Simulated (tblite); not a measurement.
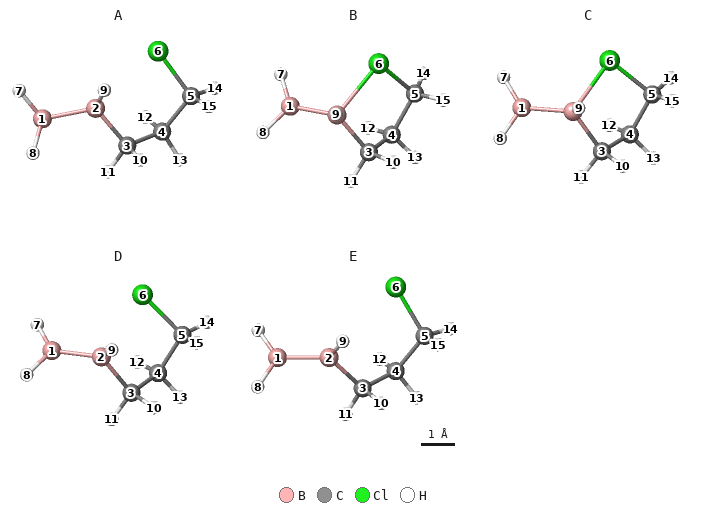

5 geometries from one relaxation of C₃H₉B₂Cl, in shuffled order. Style: ball-and-stick. Shown from a free direction.

All numbers below come from GFN2-xTB geometry optimisation, gas phase (tblite 0.8.0). 

Order the frames from highest to lowest energy.

Answer. A, E, D, C, B. They are steps 0, 23, 60, 70, 131, at +28.8 kcal/mol, +7.85 kcal/mol, +4.75 kcal/mol, +1.61 kcal/mol relative to the last. The atom that moves furthest after the best rigid fit is H7 (1.44 Å). Largest moves by element: H 1.44 Å, Cl 0.80 Å, B 0.57 Å, C 0.41 Å. Near-neighbour distances that change, for instance: B2–Cl6 2.678 → 2.099 Å, B2–C3 1.577 → 1.633 Å, C4–H12 1.140 → 1.092 Å, C3–C4 1.492 → 1.529 Å. New bonds form: B2–Cl6 (2.68 → 2.10 Å). Bond angles that change, for instance: B2–B1–H7 114.4° → 125.0°, B2–B1–H8 111.9° → 120.6°, C3–C4–C5 115.9° → 108.1°. Groups turn about B2–C3 by about 50°. The energy falls by 28.8 kcal/mol in 131 geometry steps. Cost: 1.3 s on 1 thread of Arm Neoverse N1, with other jobs on the host.
